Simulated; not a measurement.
**C₄H₇NOS: geometry at several levels**

Wanted for C₄H₇NOS: geometry at several levels.

Method: the levels named in each step.

## (1) The structure to begin with

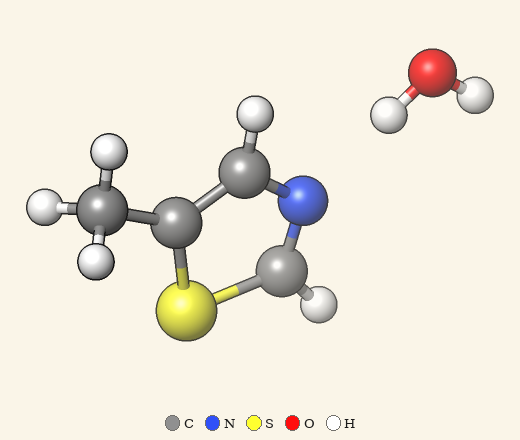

Start, viewed from a chosen angle; carbon grey, nitrogen blue, sulfur yellow, oxygen red, hydrogen white.

Coordinates:

```xyz
14

C     1.5050    1.1568    1.9616
C     0.7623    0.5942    0.8069
C    -0.3331   -0.2128    0.8077
N    -0.7998   -0.5722   -0.4131
C    -0.0955   -0.0659   -1.3575
S     1.2312    0.9173   -0.8347
O    -3.0386   -2.3658    0.0456
H     2.5410    0.8182    1.9556
H     1.5087    2.2458    1.9220
H     1.0359    0.8392    2.8898
H    -0.8419   -0.5758    1.6820
H    -0.2873   -0.2214   -2.4002
H    -2.2902   -1.7670   -0.0971
H    -3.3971   -2.5592   -0.8221
```

## (2) A rough first relaxation, PBE-D4/def2-SVP

input.yaml reads:

```yaml
crystal:
  periodic: [false, false, false]
  atoms:
    - { symbol: C, position_ang: [1.50505, 1.15681, 1.96157] }
    - { symbol: C, position_ang: [0.76232, 0.59424, 0.80693] }
    - { symbol: C, position_ang: [-0.33314, -0.2128, 0.80775] }
    - { symbol: "N", position_ang: [-0.79976, -0.57222, -0.41309] }
    - { symbol: C, position_ang: [-0.09548, -0.06594, -1.35751] }
    - { symbol: S, position_ang: [1.23118, 0.91729, -0.83466] }
    - { symbol: O, position_ang: [-3.0386, -2.36581, 0.04564] }
    - { symbol: H, position_ang: [2.54096, 0.81818, 1.95556] }
    - { symbol: H, position_ang: [1.50871, 2.24578, 1.922] }
    - { symbol: H, position_ang: [1.03594, 0.83923, 2.88978] }
    - { symbol: H, position_ang: [-0.84188, -0.5758, 1.68195] }
    - { symbol: H, position_ang: [-0.28732, -0.22143, -2.40018] }
    - { symbol: H, position_ang: [-2.29022, -1.76703, -0.09714] }
    - { symbol: H, position_ang: [-3.39705, -2.55924, -0.82214] }
basis:
  gaussian: { orbitals: def2-SVP }
hamiltonian:
  xc: pbe
  dispersion: d4
relax:
  f_tol: 0.03
  max_steps: 200
```

On the command line:

```bash
$ dft run input.yaml --threads 4 --pin off --max-ram 10240MiB --backend cpu --events-out ev --progress --plain --runs-dir out
```

The program printed (excerpt; [...] marks lines left out):

```text
Warning: RAYON_NUM_THREADS=4 ignored (pool sized by the plan → 4); use --threads N
[...]
Functional definition: PBE
[...]
1558 factors; their error is unknown
[...]
mean field -18610.96123216 eV, -683.9402103192 hartree, gradient 5.7e-5 eV, S^2 0.000000; 0 other end points of the search recorded, 0 dependent functions left out
[...]
reference -18610.96126953 eV, -683.9402116926 hartree; 31, 31 occupied and 106, 106 virtual orbitals, 1558 factors
relax step   1: F+E_penalty+E_count = -18611.29988558 eV  Δ(F+E_penalty+E_count) = +0.000e0 eV  max|allowed force component| = 1.199e0 eV/Å  Δτ_max = 0.0000 Å  (32 SCF iters, accepted)
[...]
Atom 6 at    -2.675439    -2.363374     0.351186 Å, force    -0.023620     0.016673    -0.000349 eV/Å
Atom 7 at     2.345813     0.795068     2.091282 Å, force    -0.001156     0.001759     0.001622 eV/Å
Atom 8 at     1.201059     2.168513     2.066319 Å, force    -0.001551    -0.002091     0.002249 eV/Å
Atom 9 at     0.735353     0.629382     2.858170 Å, force     0.000626    -0.000278    -0.001656 eV/Å
Atom 10 at    -0.913448    -0.856719     1.352174 Å, force    -0.005419    -0.006825    -0.000151 eV/Å
Atom 11 at    -0.000754    -0.087276    -2.692031 Å, force     0.001094     0.001710    -0.000181 eV/Å
Atom 12 at    -2.065351    -1.977101    -0.321814 Å, force    -0.005841     0.000473     0.007153 eV/Å
Atom 13 at    -3.380157    -1.689286     0.376914 Å, force     0.023898    -0.018065    -0.003052 eV/Å
Dipole moment:     0.359823     0.667463    -0.003187 e Å
```

Run time: 29 s. Hardware: 4 threads of Arm Neoverse V2, shared host; peak memory 0.19 GiB.

Step by step:

```
step  energy from step 1 (eV)  largest force component (eV/Å)
   1                   0.0000                          1.1987
   2                  -0.1219                          0.4615
   3                  -0.1403                          0.5411
   4                  -0.1300                          0.4874
   5                  -0.1517                          0.0926
   6                  -0.1585                          0.1497
   7                  -0.1637                          0.6299
   8                  -0.1809                          0.2881
   9                  -0.1991                          0.2047
  10                  -0.1998                          1.0430
  11                  -0.2252                          0.1727
  12                  -0.2245                          0.6490
  13                  -0.2336                          0.0866
  14                  -0.2393                          0.0589
  15                  -0.2375                          0.5264
  16                  -0.2404                          0.0841
  17                  -0.2433                          0.0244
  18                  -0.2434                          0.1580
  19                  -0.2440                          0.0239
```

Step 1 is the start. Steps 4, 12, 15 were tried and not accepted.

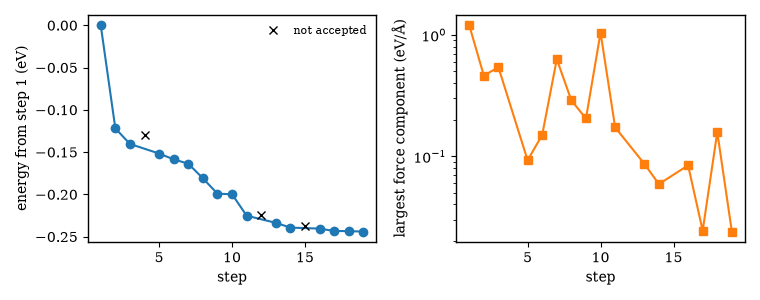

Energy and largest force along the relaxation.

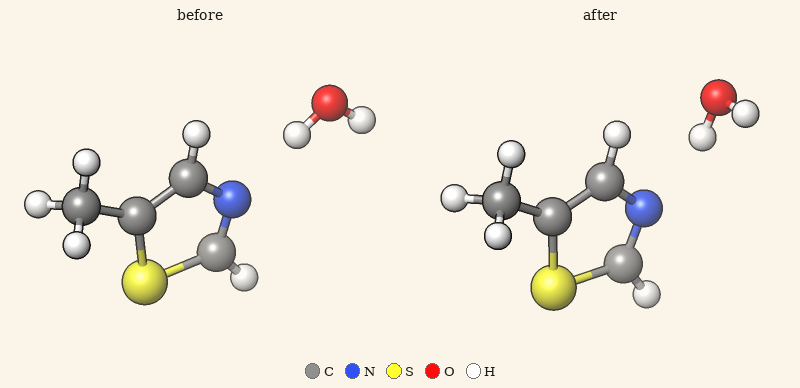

The structure before (left) and after (right) the relaxation, drawn at the same scale.

Before: Bond lengths: C1–C2 1.484 Å, C2–C3 1.361 Å, C3–N4 1.355 Å, N4–C5 1.282 Å, C2–S6 1.738 Å, C5–S6 1.732 Å, C1–H8 1.090 Å, C1–H9 1.090 Å, C1–H10 1.087 Å, C3–H11 1.075 Å, C5–H12 1.072 Å, O7–H13 0.969 Å, O7–H14 0.959 Å. Angles (14 of 18 angles, heavy atoms first): C1–C2–C3 128.9°, C1–C2–S6 122.0°, C3–C2–S6 109.2°, C2–C3–N4 115.7°, C3–N4–C5 111.7°, N4–C5–S6 115.0°, C2–S6–C5 88.5°, C2–C1–H8 110.7°, C2–C1–H9 110.6°, C2–C1–H10 109.7°, C2–C3–H11 125.6°, N4–C3–H11 118.7°, N4–C5–H12 124.1°, S6–C5–H12 120.9°.

After: Bond lengths: C1–C2 1.495 Å, C2–C3 1.382 Å, C3–N4 1.374 Å, N4–C5 1.310 Å, C2–S6 1.748 Å, C5–S6 1.745 Å, C1–H8 1.110 Å, C1–H9 1.110 Å, C1–H10 1.107 Å, C3–H11 1.100 Å, C5–H12 1.100 Å, O7–H13 0.987 Å, O7–H14 0.976 Å. Angles (14 of 18 angles, heavy atoms first): C1–C2–C3 129.0°, C1–C2–S6 122.5°, C3–C2–S6 108.4°, C2–C3–N4 116.3°, C3–N4–C5 111.2°, N4–C5–S6 114.4°, C2–S6–C5 89.6°, C2–C1–H8 111.9°, C2–C1–H9 112.1°, C2–C1–H10 109.6°, C2–C3–H11 125.8°, N4–C3–H11 117.9°, N4–C5–H12 124.7°, S6–C5–H12 120.9°.

(Part 1 of 3 ends here.)
